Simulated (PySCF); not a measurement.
C3H11GaO

```xyz
16

Ga   -0.0744   -0.0190   -0.2402
O    -0.0676    0.0061    1.9790
H     0.2853    0.8537    2.2781
H     0.5481   -0.6589    2.3121
C     1.9073   -0.0193   -0.4546
H     2.1597   -0.0825   -1.5270
H     2.3875   -0.8873    0.0282
H     2.3865    0.8966   -0.0713
C    -1.0463    1.6968   -0.4677
H    -1.2524    1.8702   -1.5372
H    -0.4689    2.5654   -0.1103
H    -2.0188    1.6893    0.0501
C    -1.0454   -1.7286   -0.4925
H    -2.0331   -1.7113   -0.0052
H    -0.4864   -2.5969   -0.1079
H    -1.2155   -1.9081   -1.5674
```

Geometry: PBE0-D3(BJ)/def2-SVP.

All numbers below come from wB97X-D/def2-SVPD, SCF density, gas phase (PySCF).

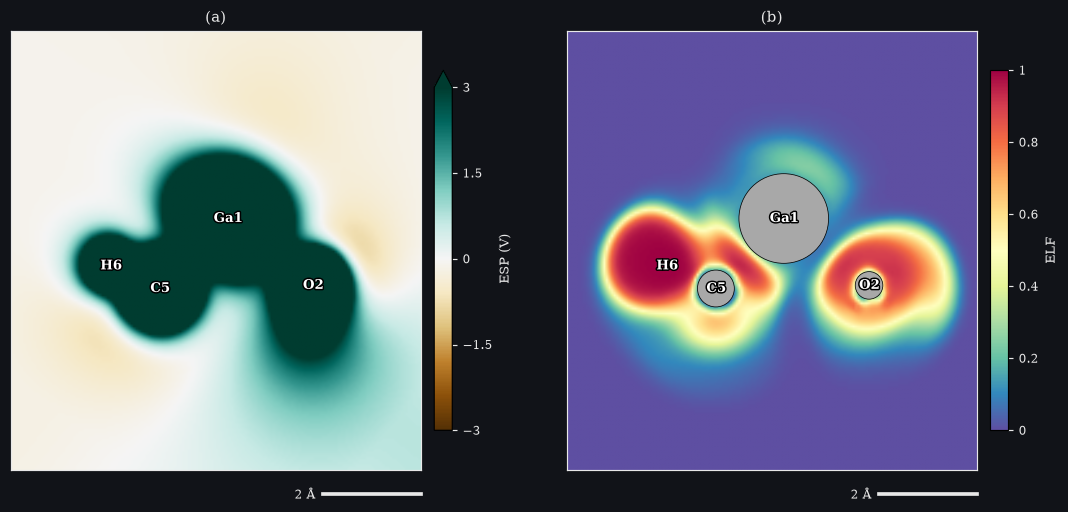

Figure 1. (a) electrostatic potential; (b) electron localisation function on the plane of atoms Ga1, C5 and H6. Grey discs cover the atomic cores in the ELF map.

**What do the fields say about this system?**

- Atoms in the plane: Ga, O, C and H.
- C–Ga (1.99 Å): the ELF peaks at about 0.95 in the valence shell of C, 0.7 Å from its nucleus, and is about 0.60 at the midpoint.
- Ga–O (2.22 Å): the ELF peaks at about 0.90 in the valence shell of O, 0.6 Å from its nucleus, and is about 0.15 at the midpoint.
- C–H (1.10 Å): the ELF climbs to about 1 towards the hydrogen, as it does in any bond to H: an ordinary covalent bond to hydrogen.
- The ELF also peaks beside O2, away from the bonds: lone-pair regions.
- In this plane, outside the dense part of the molecule, the potential is most negative (−0.8 V) near O2.

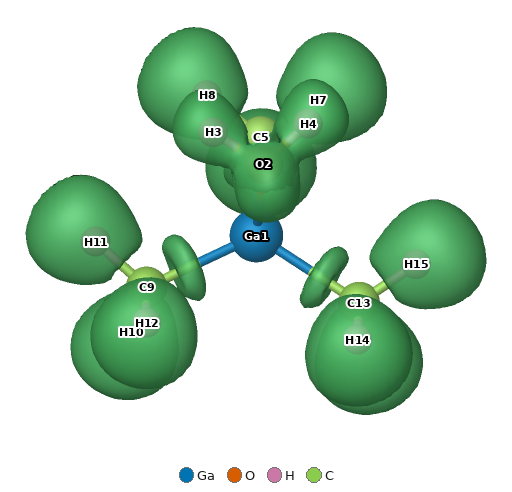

Figure 2. Isosurface of the ELF at 0.8 (green), seen at a tilt. Core shells and regions of very low density are left out.

**Describe the localisation domains.**

The ELF exceeds this value in nine regions around hydrogen nuclei, three lobes of the valence shell of C pointing towards Ga (polar bonds) and one joined region spread over several atoms (H, O), in which their bonds and any lone pairs are merged. Profiles from the grid: C–Ga (1.98 Å): the ELF peaks at about 0.95 in the valence shell of C, 0.7 Å from its nucleus, and is about 0.60 at the midpoint.

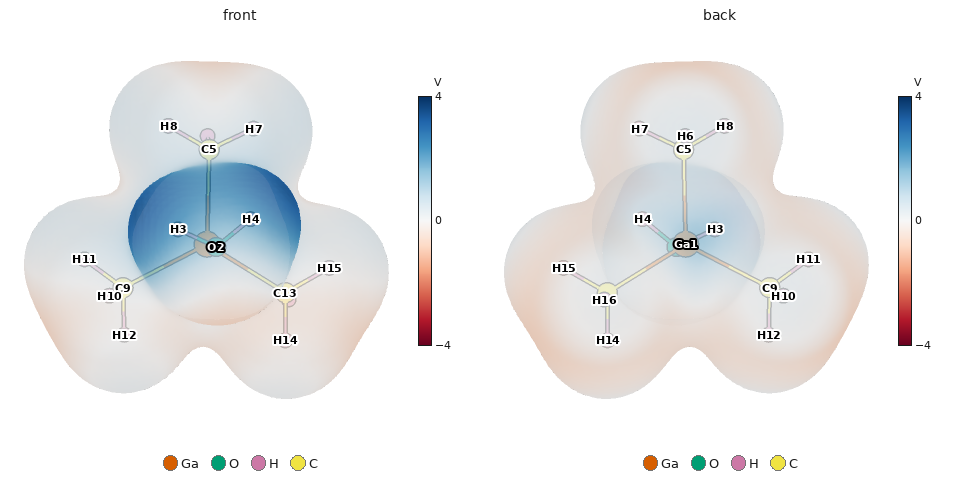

Figure 3. The electrostatic potential painted on the density surface at 0.002 e/bohr³, seen from the front and from behind; the colour scale runs from red (negative) to blue (positive).

**Which sites attract a positive test charge, and which a negative one?**

A positive charge is drawn to the negative regions and a negative charge to the positive ones. The most negative region (about −0.8 V) lies over O2, C9 and C13, the most positive (about +3.3 V) over H3 and H4.

**What dipole moment does the calculation give?**

Its dipole moment is 3.37 D.

The TDDFT wB97X-D/def2-SVPD run behind this (16 atoms in its input) took 49 s of wall time on one thread of Intel Xeon Platinum 8375C, with a peak memory of 0.96 GiB. The host was shared with other jobs, which can slow a run.
